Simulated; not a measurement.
# Calculations on CH3BFNS

## 1. Relaxation

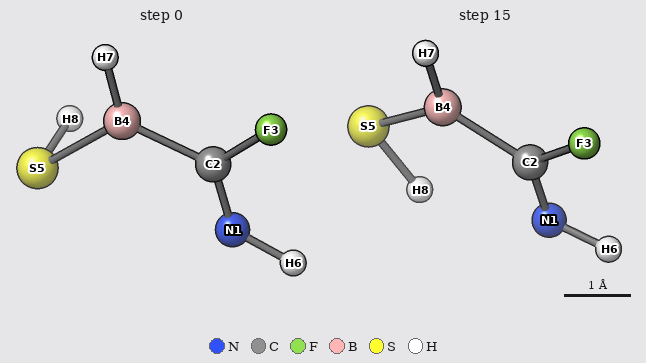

The structure of CH3BFNS before (left) and after (right) a relaxation, at one scale.

The picture is a ball-and-stick view, seen from a free direction.

The run was meant to prepare an end point of a later path (hydrogen shift) calculation, from a guessed geometry; whether the relaxed structure still is that end point isn't judged here.

Method: RKS PBE-D4/def2-SVP.

The input:
```yaml
crystal:
  periodic: [false, false, false]
  atoms:
    - { symbol: "N", position_ang: [-0.2981, 1.3796, 0.5002] }
    - { symbol: C, position_ang: [0.4538, 0.4254, 0.5632] }
    - { symbol: F, position_ang: [1.3569, 0.3786, 1.5378] }
    - { symbol: B, position_ang: [0.4473, -0.7256, -0.4809] }
    - { symbol: S, position_ang: [-0.9019, -0.7169, -1.8809] }
    - { symbol: H, position_ang: [-0.2963, 2.2101, 1.1699] }
    - { symbol: H, position_ang: [1.1453, -1.6467, -0.3897] }
    - { symbol: H, position_ang: [-1.8149, -1.3616, -1.0755] }
basis:
  gaussian: { orbitals: def2-SVP }
hamiltonian:
  xc: pbe
  dispersion: d4
relax:
  f_tol: 0.02
  max_steps: 50
```

Command:
```bash
dft run input.yaml --threads 2 --pin off --max-ram 3072MiB --backend cpu --events-out ev --progress --plain --runs-dir out
```

Summarise the run.

The atom that moves furthest after the best rigid fit is H8 (1.22 Å). Largest moves by element: H 1.22 Å, S 0.66 Å, N 0.37 Å, F 0.29 Å, B 0.22 Å, C 0.13 Å. Some distances before and after: B4–S5 1.944 → 1.770 Å, N1–C2 1.216 → 1.272 Å, B4–H7 1.159 → 1.210 Å, C2–F3 1.330 → 1.364 Å. Bond angles that change, for instance: C2–N1–H6 125.2° → 112.3°, F3–C2–B4 118.0° → 114.8°, N1–C2–F3 119.0° → 121.7°. Among other motions, groups turn about B4–S5 by about 90°. After 15 geometry steps the energy has fallen by 1.561 eV. The largest force component goes from 4.5 to 0.0091 eV/Å. The run took 9.8 s on 2 threads of AMD EPYC 9R45 96-Core Processor (Zen 5), on a shared host, peak memory 0.19 GiB.

## 2. Relaxation

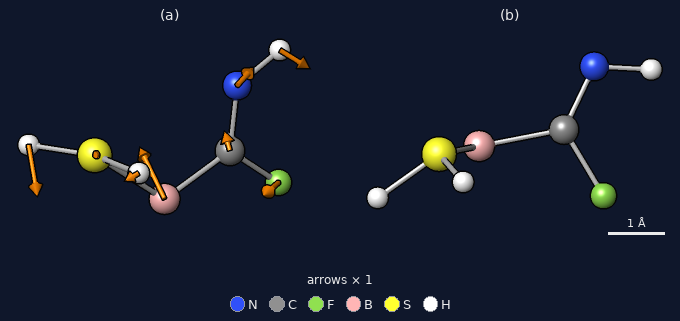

The structure of CH₃BFNS before (left) and after (right) a relaxation, at one scale. The orange arrows give the displacements, at their true length.

A ball-and-stick model, seen at a tilt.

The run was meant to prepare an end point of a later path (hydrogen shift) calculation, from a guessed geometry; whether the relaxed structure still is that end point isn't judged here.

Level of theory: RKS PBE-D4/def2-SVP. (no spin polarisation; force threshold 0.02 eV/Å; at most 50 steps)

**What changed between the two?**

Over 21 accepted moves (22 points after the start) the energy falls by 298.8 kJ/mol. The largest force component goes from 4.6 to 0.018 eV/Å. The line search rejected the trial step at point 10 of the run, counted from 0. The atom that moves furthest after the best rigid fit is the B atom (1.18 Å). Largest moves by element: B 1.18 Å, H 1.08 Å, F 0.79 Å, N 0.63 Å, C 0.40 Å, S 0.16 Å. Near-neighbour distances that change, for instance: B–S 1.944 → 1.788 Å, H–S 1.378 → 1.464 Å, C–F 1.330 → 1.389 Å, C–N 1.216 → 1.266 Å. Bond angles that change, for instance: H–S–H 155.6° → 94.5°, B–S–H 92.1° → 136.1°, C–N–H 125.2° → 112.7°. Among other motions, groups turn about B–C by about 90°. The run took 15 s on 2 threads of AMD EPYC 9R45 96-Core Processor (Zen 5), on a shared host, peak memory 0.2 GiB.

## 3. Path

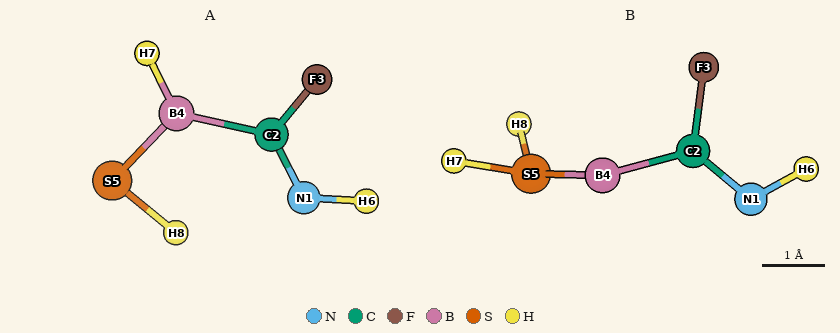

The two relaxed end points of a path for CH$_{3}$BFNS. The picture is a ball-and-stick view, seen at a tilt.

All numbers below come from RKS PBE-D4/def2-SVP.

Set-up: 7 movable images; climbing image; force threshold 0.05 eV/Å; iteration limit 60.

Start:
```xyz
8

N    -0.6294    1.1341    0.5222
C     0.3720    0.3501    0.4956
F     1.4548    0.5431    1.3027
B     0.4711   -0.9125   -0.4634
S    -0.8907   -1.2589   -1.5402
H    -0.5104    1.8996    1.2085
H     1.4413   -1.6358   -0.4819
H    -1.6167   -0.1768   -1.0996
```

End:
```xyz
8

N    -0.0223    2.0086    0.5140
C     0.3760    0.8140    0.6473
F     0.4553    0.1701    1.8750
B     0.9241   -0.1151   -0.4790
S    -0.2518   -1.1800   -1.3045
H    -0.3160    2.4334    1.4093
H     0.3872   -2.2759   -1.7957
H    -1.4603   -1.9123   -0.9223
```

> Predict the minimum-energy path and its barrier.

The highest point, image 4, lies 103.1 kcal/mol above the start and 10.2 kcal/mol above the end; the end is at +92.9 kcal/mol relative to the start. A hydrogen atom shifts from one atom to another. Breaking: B4–H7 (1.21 → 1.89 at the top → 2.59 Å). Forming: S5–H7 (2.59 → 1.42 at the top → 1.36 Å). The band converged in 16 iterations, with a climbing image at the top. At the top, the vibrational analysis gives one imaginary mode (1094i cm⁻¹), as a transition state must have.

Energies of the converged images:

```tsv
image	path (Å)	E (kcal/mol)
0	0.00	0.0
1	0.59	0.9
2	1.18	16.7
3	1.78	65.9
4	2.37	103.1
5	2.94	96.1
6	3.50	93.8
7	4.07	93.2
8	4.64	92.9
```

The geometry at the top of the path:

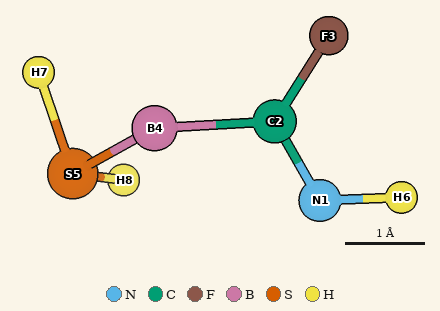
